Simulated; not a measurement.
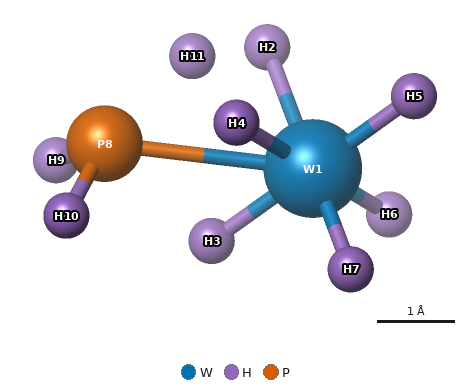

Fig. 1: The structure as given in the input (ball-and-stick view, seen at a tilt; atoms are numbered from 1 in the order of the input). Sticks mark near contacts. Bond lengths as drawn: H–P 1.42 Å, H–W 1.72 to 2.07 Å and P–W 2.74 Å.

## Run report: WPH9, geometry relaxation (part 1 of 2)

- system: WPH9
- method: RHF/def2-SVP

The input holds or restrains some coordinates. It belongs to a series of runs on one base structure; here: pulled along the bonds that form and break, towards end B. Figures and captions count atoms from 1; the log counts them from 0 in places.

### Input file
```yaml
crystal:
  periodic: [false, false, false]
  atoms:
    - { symbol: W, position_ang: [0.0, 0.0, 0.0] }
    - { symbol: H, position_ang: [0.0, 0.0, 2.07] }
    - { symbol: H, position_ang: [1.72, 0.0, 0.0] }
    - { symbol: H, position_ang: [0.0, 1.72, 0.0] }
    - { symbol: H, position_ang: [-1.72, 0.0, 0.0] }
    - { symbol: H, position_ang: [0.0, -1.72, 0.0] }
    - { symbol: H, position_ang: [0.0, 0.0, -1.72] }
    - { symbol: P, position_ang: [1.8007, 1.8758, 0.864] }
    - { symbol: H, position_ang: [2.8278, 1.2389, 1.6094] }
    - { symbol: H, position_ang: [2.3703, 2.5373, -0.256] }
    - { symbol: H, position_ang: [0.7083, 0.7378, 2.0916] }
basis:
  gaussian: { orbitals: def2-SVP }
hamiltonian:
  xc: hf
relax:
  f_tol: 0.15
  max_steps: 25
  restrain:
    - { distance: [0, 7], at: 2.44, k: 30.0 }
    - { distance: [10, 1], at: 0.66, k: 30.0 }
    - { distance: [0, 1], at: 2.92, k: 30.0 }
    - { distance: [10, 7], at: 2.62, k: 30.0 }
```

Hardware: 1 thread of Arm Neoverse N1, 24 GiB of memory available, shared host.

Launch command:
```bash
dft run input.yaml --threads 1 --pin off --max-ram 2048MiB --backend cpu --events-out ev --progress --plain --runs-dir out
```

### The program's output
```
The last accepted step is kept in [file] (removed where the run ends without a failure and the disk answers)
Engine: dft, aarch64-unknown-linux-gnu
Functional definition: HF
  exchange = exact_x
  correlation = 0
1036 factors; integrals over basis functions are off by at most 2.7e-4 eV
mean field evaluation 1: about -11203.6231 eV, gradient 2.5e1 eV
mean field evaluation 2: about -11203.8030 eV, gradient 2.5e1 eV
mean field evaluation 4: about -11206.4884 eV, gradient 4.0e0 eV
mean field evaluation 8: about -11206.6890 eV, gradient 1.4e0 eV
mean field evaluation 16: about -11206.8389 eV, gradient 3.0e-1 eV
mean field evaluation 32: about -11206.3857 eV, gradient 1.7e0 eV
mean field evaluation 64: about -11205.9393 eV, gradient 1.2e0 eV
mean field evaluation 96: about -11206.4454 eV, gradient 1.1e0 eV
mean field evaluation 128: about -11206.0789 eV, gradient 6.5e-1 eV
mean field evaluation 160: about -11198.3997 eV, gradient 2.2e1 eV
mean field evaluation 192: about -11201.0938 eV, gradient 1.4e1 eV
mean field evaluation 224: about -11206.7856 eV, gradient 5.2e-1 eV
mean field -11206.84973879 eV, -411.8441316250 hartree, gradient 2.9e-5 eV, S^2 0.000000; 4 other end points of the search recorded, 0 dependent functions left out
the calculation of the forces begins
reference -11206.84973879 eV, -411.8441316250 hartree; 19, 19 occupied and 76, 76 virtual orbitals, 1036 factors
relax step   1: F+E_penalty+E_count = -11206.84973879 eV  Δ(F+E_penalty+E_count) = +0.000e0 eV  max|allowed force component| = 3.422e0 eV/Å  E_restraint = 19.95146549 eV  max|allowed force component, restraints' pulls added| = 2.687e1 eV/Å  Δτ_max = 0.0000 Å  (368 SCF iters, accepted)
  distance W 0 - P 7 = 2.7400 Å
  distance H 10 - H 1 = 1.0230 Å
  distance W 0 - H 1 = 2.0700 Å
  distance H 10 - P 7 = 1.9988 Å
these checks for a lower state are left out or cut short: starts, cluster_reference, orbital_swaps, neighbouring_geometries, increment
1036 factors; integrals over basis functions are off by at most 2.6e-4 eV
mean field evaluation 256: about -11207.8987 eV, gradient 4.3e-2 eV
mean field -11207.89875890 eV, -411.8826824031 hartree, gradient 3.3e-5 eV, S^2 0.000000; 0 other end points of the search recorded, 0 dependent functions left out
[... from here on the field's lines of each further geometry are left out, up to the last ...]
relax step   2: F+E_penalty+E_count = -11207.89875890 eV  Δ(F+E_penalty+E_count) = -1.049e0 eV  max|allowed force component| = 2.007e0 eV/Å  E_restraint = 7.89721748 eV  max|allowed force component, restraints' pulls added| = 1.596e1 eV/Å  Δτ_max = 0.1948 Å  (85 SCF iters, accepted)
relax step   3: F+E_penalty+E_count = -11208.48285410 eV  Δ(F+E_penalty+E_count) = -5.841e-1 eV  max|allowed force component| = 3.852e0 eV/Å  E_restraint = 1.69357828 eV  max|allowed force component, restraints' pulls added| = 7.501e0 eV/Å  Δτ_max = 0.1944 Å  (79 SCF iters, accepted)
relax step   4: F+E_penalty+E_count = -11209.70995968 eV  Δ(F+E_penalty+E_count) = -1.227e0 eV  max|allowed force component| = 3.600e0 eV/Å  E_restraint = 0.07986583 eV  max|allowed force component, restraints' pulls added| = 4.216e0 eV/Å  Δτ_max = 0.1945 Å  (51 SCF iters, accepted)
relax step   5: F+E_penalty+E_count = -11210.90197964 eV  Δ(F+E_penalty+E_count) = -1.192e0 eV  max|allowed force component| = 3.240e0 eV/Å  E_restraint = 0.05672445 eV  max|allowed force component, restraints' pulls added| = 4.803e0 eV/Å  Δτ_max = 0.1975 Å  (47 SCF iters, accepted)
relax step   6: F+E_penalty+E_count = -11211.70339547 eV  Δ(F+E_penalty+E_count) = -8.014e-1 eV  max|allowed force component| = 1.418e0 eV/Å  E_restraint = 0.12671560 eV  max|allowed force component, restraints' pulls added| = 2.301e0 eV/Å  Δτ_max = 0.1946 Å  (44 SCF iters, accepted)
relax step   7: F+E_penalty+E_count = -11211.86404795 eV  Δ(F+E_penalty+E_count) = -1.607e-1 eV  max|allowed force component| = 1.095e0 eV/Å  E_restraint = 0.09163152 eV  max|allowed force component, restraints' pulls added| = 1.646e0 eV/Å  Δτ_max = 0.2000 Å  (42 SCF iters, accepted)
relax step   8: F+E_penalty+E_count = -11212.09245284 eV  Δ(F+E_penalty+E_count) = -2.284e-1 eV  max|allowed force component| = 1.257e0 eV/Å  E_restraint = 0.06215909 eV  max|allowed force component, restraints' pulls added| = 7.793e-1 eV/Å  Δτ_max = 0.1956 Å  (39 SCF iters, accepted)
relax step   9: F+E_penalty+E_count = -11212.19714517 eV  Δ(F+E_penalty+E_count) = -1.047e-1 eV  max|allowed force component| = 1.124e0 eV/Å  E_restraint = 0.05332247 eV  max|allowed force component, restraints' pulls added| = 3.898e-1 eV/Å  Δτ_max = 0.1996 Å  (40 SCF iters, accepted)
relax step  10: F+E_penalty+E_count = -11212.25731704 eV  Δ(F+E_penalty+E_count) = -6.017e-2 eV  max|allowed force component| = 1.112e0 eV/Å  E_restraint = 0.04776033 eV  max|allowed force component, restraints' pulls added| = 1.218e-1 eV/Å  Δτ_max = 0.1999 Å  (39 SCF iters, accepted)
relax step  11: F+E_penalty+E_count = -11212.28780989 eV  Δ(F+E_penalty+E_count) = -3.049e-2 eV  max|allowed force component| = 6.282e-1 eV/Å  E_restraint = 0.15399073 eV  max|allowed force component, restraints' pulls added| = 2.932e0 eV/Å  Δτ_max = 0.1908 Å  (40 SCF iters, rejected (line search))
relax step  12: F+E_penalty+E_count = -11212.27984437 eV  Δ(F+E_penalty+E_count) = -2.253e-2 eV  max|allowed force component| = 8.826e-1 eV/Å  E_restraint = 0.06090111 eV  max|allowed force component, restraints' pulls added| = 5.714e-1 eV/Å  Δτ_max = 0.0932 Å  (40 SCF iters, accepted)
the calculation of the forces begins
reference -11212.27010781 eV, -412.0433265122 hartree; 19, 19 occupied and 76, 76 virtual orbitals, 1036 factors
relax step  13: F+E_penalty+E_count = -11212.27010781 eV  Δ(F+E_penalty+E_count) = +9.737e-3 eV  max|allowed force component| = 1.178e0 eV/Å  E_restraint = 0.04737054 eV  max|allowed force component, restraints' pulls added| = 1.034e-1 eV/Å  Δτ_max = 0.0999 Å  (40 SCF iters, accepted)
  distance W 0 - P 7 = 2.4490 Å
  distance H 10 - H 1 = 0.7141 Å
  distance W 0 - H 1 = 2.9215 Å
  distance H 10 - P 7 = 2.6322 Å
1036 factors; integrals over basis functions are off by at most 5.5e-4 eV
mean field evaluation 352: about -11212.2644 eV, gradient 8.5e-1 eV
```

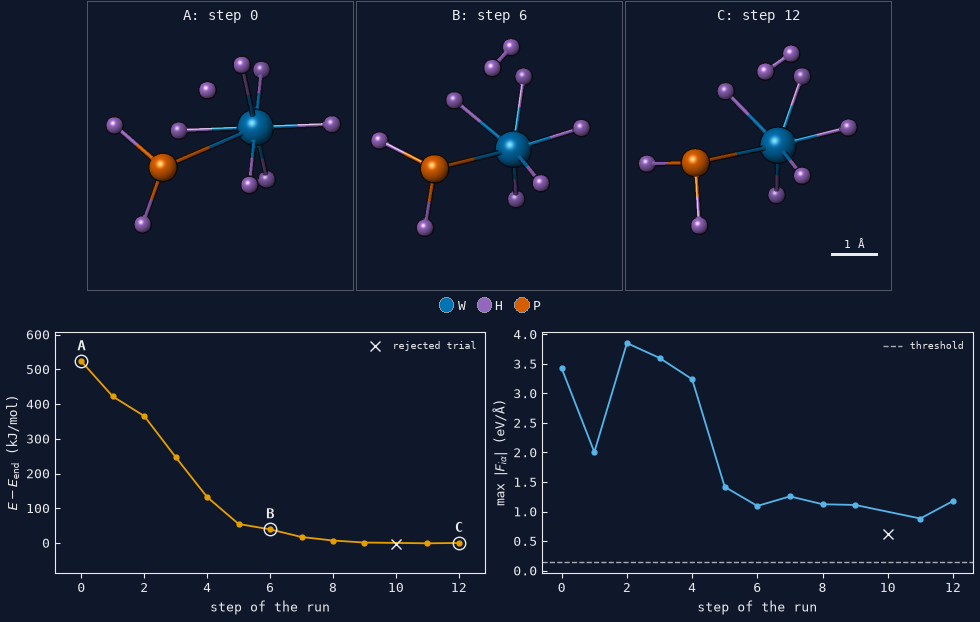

Fig. 2: Frames of the restrained relaxation (ball-and-stick view, seen at a tilt) above the curves, on which the letters mark them (the first geometry is step 0 here and step 1 in the log).

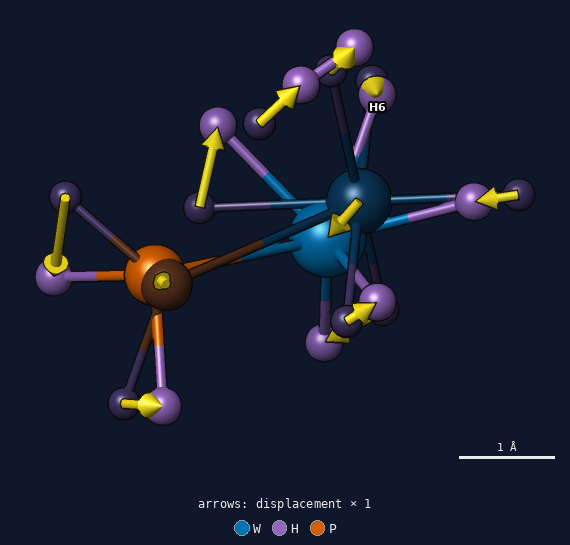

Fig. 3: Start (faint) and end (solid) with the displacements as yellow arrows, at true length (ball-and-stick view, seen at a tilt). The two geometries are laid on each other by the best rigid fit. The atom that moves furthest after the best rigid fit is H9 (1.37 Å). By element the largest moves are H 1.37 Å, W 0.55 Å, P 0.25 Å. Among the contacts that change: W1–H2 2.070 → 2.921 Å, H2–H11 1.023 → 0.714 Å, W1–P8 2.740 → 2.449 Å, W1–H3 1.720 → 1.668 Å. New bonds form: H2–H11 (1.02 → 0.71 Å). Bonds break: W1–H2 (2.07 → 2.92 Å). Among the angles that change: H3–W1–H5 180.0° → 119.6°, H3–W1–H4 90.0° → 123.5°, H3–W1–H6 90.0° → 63.7°. The energy falls by 523.0 kJ/mol in 12 geometry steps. The largest force component goes from 3.4 to 1.2 eV/Å. The line search rejected the trial step at point 10 (counted from 0) and went back. (Atoms are counted from 1 in the order of the input.)

```
mean field -11212.27010781 eV, -412.0433265122 hartree, gradient 1.8e-5 eV, S^2 0.000000; 1 other end points of the search recorded, 0 dependent functions left out
the calculation of the forces begins
reference -11212.27010781 eV, -412.0433265122 hartree; 19, 19 occupied and 76, 76 virtual orbitals, 1036 factors
Total energy: -11212.27010781 eV, -412.0433265122 hartree
Atom 0 at     0.382373     0.191111    -0.344465 Å, force    -0.257581    -0.059377    -0.203791 eV/Å
Atom 1 at    -0.313345     0.057134     2.489774 Å, force    -1.178424    -0.959252     0.186725 eV/Å
Atom 2 at     1.500652    -0.641928     0.570347 Å, force     0.010921     0.005975     0.008949 eV/Å
Atom 3 at    -0.357526     1.599520     0.162703 Å, force     0.002277    -0.012627     0.005750 eV/Å
Atom 4 at    -1.246009     0.084205     0.038853 Å, force     0.002644    -0.010483    -0.020464 eV/Å
Atom 5 at    -0.113682    -1.286364     0.272106 Å, force     0.006400     0.000788     0.022104 eV/Å
Atom 6 at     0.669914     0.129721    -2.046180 Å, force     0.006764    -0.008998     0.005625 eV/Å
Atom 7 at     1.938638     1.692874     0.804500 Å, force     0.494752     0.231118    -0.091438 eV/Å
Atom 8 at     3.148375     1.187325     0.272925 Å, force     0.064061     0.079655     0.027154 eV/Å
Atom 9 at     1.863595     2.865143     0.013350 Å, force    -0.067901    -0.066649    -0.023509 eV/Å
Atom 10 at     0.234115     0.511060     2.425087 Å, force     0.916086     0.799852     0.082895 eV/Å
Dipole moment:    -0.043350    -0.093270    -0.360434 e Å
```

### Trajectory as extended XYZ (Å, eV, eV/Å), 13 frames, from step=1 to step=13
```
11
Properties=species:S:1:pos:R:3:forces:R:3 step=1 energy=-11206.84974
W     0.0000    0.0000    0.0000    0.5812   1.5381   0.7496
H     0.0000    0.0000    2.0700    2.3368   2.4768   1.1393
H     1.7200    0.0000    0.0000    1.9902  -0.2959  -0.6495
H     0.0000    1.7200    0.0000   -0.4195   1.6464  -1.0031
H    -1.7200    0.0000    0.0000   -0.9861  -0.5321  -0.2621
H     0.0000   -1.7200    0.0000   -0.0460  -1.1436   0.0445
H     0.0000    0.0000   -1.7200    0.0882   0.1282   0.4076
P     1.8007    1.8758    0.8640   -0.8243   0.1515   0.7119
H     2.8278    1.2389    1.6094    0.6191  -0.1610  -1.1647
H     2.3703    2.5373   -0.2560    0.0826  -0.7601   0.2707
H     0.7083    0.7378    2.0916   -3.4223  -3.0483  -0.2443
```

The run behind this (11 atoms in its input) took 54 s of wall time on one thread of Arm Neoverse N1. The machine was shared, so the time is rough. The program was a development build.
